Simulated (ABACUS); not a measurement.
## Band-structure run of TmGa3Hg3As2N4 (part 1 of 3)

TmGa3Hg3As2N4 (P1, 13 atoms in the cell), computed with Kohn-Sham DFT of a periodic cell, PBE, PseudoDojo NC SR 0.4.1 PBE standard, lanthanides 3+ (f in core), no spin polarisation (ABACUS 3.10.1).

The structure was built on a prototype by a generator; it need not be a known phase. It belongs to a series of runs on one base structure; here: bands on the converged density.

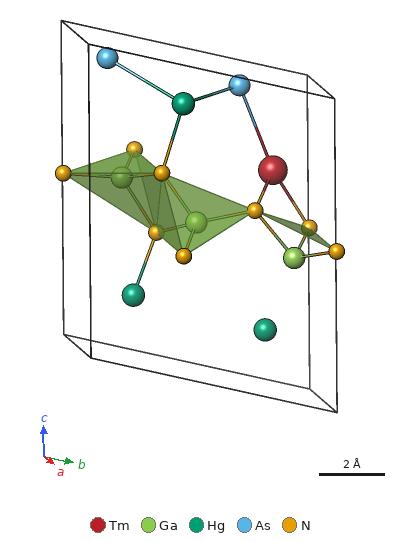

The structure as given in the input (polyhedral view of the cell of the calculation, seen slightly off an axis; polyhedra are completed across the faces of the cell). An atom can appear more than once, as a periodic image.

**Input**
```
INPUT_PARAMETERS
suffix              TmGa3Hg3As2N4
calculation         nscf
basis_type          lcao
pseudo_dir          ./
orbital_dir         ./
symmetry            -1
dft_functional      pbe
ecutwfc             100.0
pseudo_rcut         10
nspin               1
nbands              102
ks_solver           genelpa
smearing_method     fd
smearing_sigma      0.00367493
scf_thr             1e-07
scf_nmax            100
mixing_type         broyden
mixing_beta         0.7
init_chg            file
out_band            1
```

**File STRU**
```
ATOMIC_SPECIES
Tm 168.9342 Tm.upf
Ga 69.7230 Ga.upf
Hg 200.5920 Hg.upf
As 74.9216 As.upf
N 14.0070 N.upf

NUMERICAL_ORBITAL
Tm_confined-atom_8au_3s2p2d1f.orb
Ga_confined-atom_8au_2s2p2d.orb
Hg_confined-atom_7au_3s2p2d1f.orb
As_confined-atom_7au_2s2p2d.orb
N_confined-atom_6au_2s2p1d.orb

LATTICE_CONSTANT
6.3552879367

LATTICE_VECTORS
0.9999602908 0.0010288208 0.0088520217
-0.0105587938 2.4503567615 0.0171390840
-0.1177286178 -0.8191911248 2.8504639795

ATOMIC_POSITIONS
Cartesian

Tm
0.0
1
0.2058907063 1.4566587744 1.9798932189 1 1 1

Ga
0.0
3
0.2147431148 0.0600772206 1.5961051217 1 1 1
0.7113004635 1.7279490075 1.3051563643 1 1 1
0.7148035730 0.7174998631 1.4244009710 1 1 1

Hg
0.0
3
0.5804769622 1.6891420300 0.5637514493 1 1 1
0.2527780647 0.4682058482 0.5490092186 1 1 1
0.7029369151 0.2847550155 2.4825556948 1 1 1

As
0.0
2
0.1856294853 -0.3823728566 2.6544962029 1 1 1
0.2062294483 0.9192980455 2.6866907269 1 1 1

N
0.0
4
0.7128224058 0.2653121022 1.8036199060 1 1 1
0.7095898334 1.2371411231 1.6566763334 1 1 1
0.2055847280 1.9506235701 1.5285447266 1 1 1
0.2176041602 0.5283892697 1.1658908702 1 1 1
```

**File KPT**
```
K_POINTS
11
Line
0.00000000 -0.50000000 0.00000000 6 // X
0.00000000 0.00000000 0.00000000 6 // G
0.50000000 0.00000000 0.00000000 1 // Y
0.50000000 -0.50000000 0.00000000 6 // L
0.00000000 0.00000000 0.00000000 6 // G
-0.50000000 0.00000000 0.50000000 1 // Z
-0.50000000 -0.50000000 0.50000000 6 // N
0.00000000 0.00000000 0.00000000 6 // G
0.00000000 0.00000000 0.50000000 1 // M
0.00000000 -0.50000000 0.50000000 6 // R
0.00000000 0.00000000 0.00000000 1 // G
```

Run as:
```bash
OMP_NUM_THREADS=1 mpirun -np 8 abacus > log
```

**Output**
```
ABACUS v3.10.1

               Atomic-orbital Based Ab-initio Computation at UStc

 ------------------------------------------------------------------------------------

 READING GENERAL INFORMATION
                           global_out_dir = OUT.TmGa3Hg3As2N4/
                           global_in_card = INPUT
                               pseudo_dir = ./
                              orbital_dir = ./
                                    DSIZE = 8
                                    GSIZE = 1

 READING UNITCELL INFORMATION
                                    ntype = 5
                  lattice constant (Bohr) = 6.35529
              lattice constant (Angstrom) = 3.36307

 READING ATOM TYPE 1
                               atom label = Tm
                      L=0, number of zeta = 3
                      L=1, number of zeta = 2
                      L=2, number of zeta = 2
                      L=3, number of zeta = 1
             number of atom for this type = 1

 READING ATOM TYPE 2
                               atom label = Ga
                      L=0, number of zeta = 2
                      L=1, number of zeta = 2
                      L=2, number of zeta = 2
             number of atom for this type = 3

 READING ATOM TYPE 3
                               atom label = Hg
                      L=0, number of zeta = 3
                      L=1, number of zeta = 2
                      L=2, number of zeta = 2
                      L=3, number of zeta = 1
             number of atom for this type = 3

 READING ATOM TYPE 4
                               atom label = As
                      L=0, number of zeta = 2
                      L=1, number of zeta = 2
                      L=2, number of zeta = 2
             number of atom for this type = 2

 READING ATOM TYPE 5
                               atom label = N
                      L=0, number of zeta = 2
                      L=1, number of zeta = 2
                      L=2, number of zeta = 1
             number of atom for this type = 4

                        TOTAL ATOM NUMBER = 13
CARTESIAN COORDINATES ( UNIT =       6.355287936700 Bohr ).
    atom                   x                   y                   z     mag                  vx                  vy                  vz
tauc_Tm1            0.2058907063        1.4566587744        1.9798932189  0.0000        0.0000000000        0.0000000000        0.0000000000
tauc_Ga1            0.2147431148        0.0600772206        1.5961051217  0.0000        0.0000000000        0.0000000000        0.0000000000
tauc_Ga2            0.7113004635        1.7279490075        1.3051563643  0.0000        0.0000000000        0.0000000000        0.0000000000
tauc_Ga3            0.7148035730        0.7174998631        1.4244009710  0.0000        0.0000000000        0.0000000000        0.0000000000
tauc_Hg1            0.5804769622        1.6891420300        0.5637514493  0.0000        0.0000000000        0.0000000000        0.0000000000
tauc_Hg2            0.2527780647        0.4682058482        0.5490092186  0.0000        0.0000000000        0.0000000000        0.0000000000
tauc_Hg3            0.7029369151        0.2847550155        2.4825556948  0.0000        0.0000000000        0.0000000000        0.0000000000
tauc_As1            0.1856294853       -0.3823728566        2.6544962029  0.0000        0.0000000000        0.0000000000        0.0000000000
tauc_As2            0.2062294483        0.9192980455        2.6866907269  0.0000        0.0000000000        0.0000000000        0.0000000000
tauc_N1            0.7128224058        0.2653121022        1.8036199060  0.0000        0.0000000000        0.0000000000        0.0000000000
tauc_N2            0.7095898334        1.2371411231        1.6566763334  0.0000        0.0000000000        0.0000000000        0.0000000000
tauc_N3            0.2055847280        1.9506235701        1.5285447266  0.0000        0.0000000000        0.0000000000        0.0000000000
tauc_N4            0.2176041602        0.5283892697        1.1658908702  0.0000        0.0000000000        0.0000000000        0.0000000000

                          Volume (Bohr^3) = 1797.09
                             Volume (A^3) = 266.301

 Lattice vectors: (Cartesian coordinate: in unit of a_0)
             +0.99996         +0.00102882         +0.00885202
           -0.0105588            +2.45036          +0.0171391
            -0.117729           -0.819191            +2.85046
 Reciprocal vectors: (Cartesian coordinate: in unit of 2 pi/a_0)
             +0.99966         +0.00401077          +0.0424402
          -0.00145465           +0.407279           +0.116987
          -0.00309566         -0.00246132           +0.349985
 The esolver type has been set to : ksdft_lcao

                PAO radial cut off (Bohr) = 10

 Read in pseudopotential file is Tm.upf
                     pseudopotential type = NC
          exchange-correlation functional = PBE
                 nonlocal core correction = 1
                        valence electrons = 11
                                     lmax = 3
                           number of zeta = 4
                     number of projectors = 7
                           L of projector = 0
                           L of projector = 0
                           L of projector = 1
                           L of projector = 1
                           L of projector = 2
                           L of projector = 2
                           L of projector = 3
                PAO radial cut off (Bohr) = 10

 Read in pseudopotential file is Ga.upf
                     pseudopotential type = NC
          exchange-correlation functional = PBE
                 nonlocal core correction = 1
                        valence electrons = 13
                                     lmax = 2
                           number of zeta = 3
                     number of projectors = 6
                           L of projector = 0
                           L of projector = 0
                           L of projector = 1
                           L of projector = 1
                           L of projector = 2
                           L of projector = 2
                PAO radial cut off (Bohr) = 10

 Read in pseudopotential file is Hg.upf
                     pseudopotential type = NC
          exchange-correlation functional = PBE
                 nonlocal core correction = 1
                        valence electrons = 20
                                     lmax = 3
                           number of zeta = 4
                     number of projectors = 7
                           L of projector = 0
                           L of projector = 0
                           L of projector = 1
                           L of projector = 1
                           L of projector = 2
                           L of projector = 2
                           L of projector = 3
                PAO radial cut off (Bohr) = 10

 Read in pseudopotential file is As.upf
                     pseudopotential type = NC
          exchange-correlation functional = PBE
                 nonlocal core correction = 1
                        valence electrons = 15
                                     lmax = 2
                           number of zeta = 3
                     number of projectors = 6
                           L of projector = 0
                           L of projector = 0
                           L of projector = 1
                           L of projector = 1
                           L of projector = 2
                           L of projector = 2
                PAO radial cut off (Bohr) = 10

 Read in pseudopotential file is N.upf
                     pseudopotential type = NC
          exchange-correlation functional = PBE
                 nonlocal core correction = 1
                        valence electrons = 5
                                     lmax = 1
                           number of zeta = 2
                     number of projectors = 4
                           L of projector = 0
                           L of projector = 0
                           L of projector = 1
                           L of projector = 1
     initial pseudo atomic orbital number = 101

 SETUP THE ELECTRONS NUMBER
            electron number of element Tm = 11
      total electron number of element Tm = 11
            electron number of element Ga = 13
      total electron number of element Ga = 39
            electron number of element Hg = 20
      total electron number of element Hg = 60
            electron number of element As = 15
      total electron number of element As = 30
             electron number of element N = 5
       total electron number of element N = 20
            AUTOSET number of electrons:  = 160
                           occupied bands = 80
                                   NLOCAL = 246
                                   NBANDS = 102
                                   NBANDS = 102
                                   NLOCAL = 246

%%%%%%%%%%%%%%%%%%%%%%%%%%%%%%%%%%%%%%%%%%%%%%%%%%%%%%%%%%%%%%%%%%%%%%%%%%%%%%%%%%%%%%%%%%%%%%%%%%%%%%%%%%
 Warning: the number of valence electrons in pseudopotential > 3 for Ga: [Ar] 3d10 4s2 4p1
 Warning: the number of valence electrons in pseudopotential > 12 for Hg: [Xe] 4f14 5d10 6s2
 Warning: the number of valence electrons in pseudopotential > 5 for As: [Ar] 3d10 4s2 4p3
 Pseudopotentials with additional electrons can yield (more) accurate outcomes, but may be less efficient.
 If you're confident that your chosen pseudopotential is appropriate, you can safely ignore this warning.
%%%%%%%%%%%%%%%%%%%%%%%%%%%%%%%%%%%%%%%%%%%%%%%%%%%%%%%%%%%%%%%%%%%%%%%%%%%%%%%%%%%%%%%%%%%%%%%%%%%%%%%%%%

 SETUP THE PLANE WAVE BASIS
 energy cutoff for charge/potential (unit:Ry) = 400
            fft grid for charge/potential = [ 45, 100, 125 ]
                        fft grid division = [ 5, 5, 5 ]
        big fft grid for charge/potential = [ 9, 20, 25 ]
                                     nbxx = 720
                                     nrxx = 90000

 SETUP PLANE WAVES FOR CHARGE/POTENTIAL
                    number of plane waves = 242763
                         number of sticks = 3159

 PARALLEL PW FOR CHARGE/POTENTIAL
     PROC   COLUMNS(POT)             PW
        1            395          30345
        2            395          30345
        3            395          30345
        4            394          30344
        5            395          30346
        6            395          30346
        7            395          30348
        8            395          30344
 --------------- sum -------------------
        8           3159         242763
                            number of |g| = 28469
                                  max |g| = 409.232
                                  min |g| = 0

----------- Double Check Mixing Parameters Begin ------------
mixing_type: broyden
mixing_beta: 0.7
mixing_gg0: 1
mixing_gg0_min: 0.1
mixing_ndim: 8
----------- Double Check Mixing Parameters End ------------

 SETUP K-POINTS
                                    nspin = 1
                                   nkstot = 46
K-POINTS DIRECT COORDINATES
 KPOINTS    DIRECT_X    DIRECT_Y    DIRECT_Z  WEIGHT
       1  0.00000000 -0.50000000  0.00000000  1.0000
       2  0.00000000 -0.41666667  0.00000000  1.0000
       3  0.00000000 -0.33333333  0.00000000  1.0000
       4  0.00000000 -0.25000000  0.00000000  1.0000
       5  0.00000000 -0.16666667  0.00000000  1.0000
       6  0.00000000 -0.08333333  0.00000000  1.0000
       7  0.00000000  0.00000000  0.00000000  1.0000
       8  0.08333333  0.00000000  0.00000000  1.0000
       9  0.16666667  0.00000000  0.00000000  1.0000
      10  0.25000000  0.00000000  0.00000000  1.0000
      11  0.33333333  0.00000000  0.00000000  1.0000
      12  0.41666667  0.00000000  0.00000000  1.0000
      13  0.50000000  0.00000000  0.00000000  1.0000
      14  0.50000000 -0.50000000  0.00000000  1.0000
      15  0.41666667 -0.41666667  0.00000000  1.0000
      16  0.33333333 -0.33333333  0.00000000  1.0000
      17  0.25000000 -0.25000000  0.00000000  1.0000
      18  0.16666667 -0.16666667  0.00000000  1.0000
      19  0.08333333 -0.08333333  0.00000000  1.0000
      20  0.00000000  0.00000000  0.00000000  1.0000
      21 -0.08333333  0.00000000  0.08333333  1.0000
      22 -0.16666667  0.00000000  0.16666667  1.0000
      23 -0.25000000  0.00000000  0.25000000  1.0000
      24 -0.33333333  0.00000000  0.33333333  1.0000
      25 -0.41666667  0.00000000  0.41666667  1.0000
      26 -0.50000000  0.00000000  0.50000000  1.0000
      27 -0.50000000 -0.50000000  0.50000000  1.0000
      28 -0.41666667 -0.41666667  0.41666667  1.0000
      29 -0.33333333 -0.33333333  0.33333333  1.0000
      30 -0.25000000 -0.25000000  0.25000000  1.0000
[... 16 further k points ...]

           k-point number in this process = 46
       minimum distributed K point number = 46

[... K-POINTS CARTESIAN COORDINATES: 46 rows ...]

[... K-POINTS DIRECT COORDINATES: 46 rows ...]
```

Run time: the ABACUS run behind this (13 atoms in its input, one SCF iteration) took 5.3 s of wall time on 8 MPI ranks of Intel Xeon Platinum 8581C (Emerald Rapids). The host was shared with other jobs, which can slow a run.
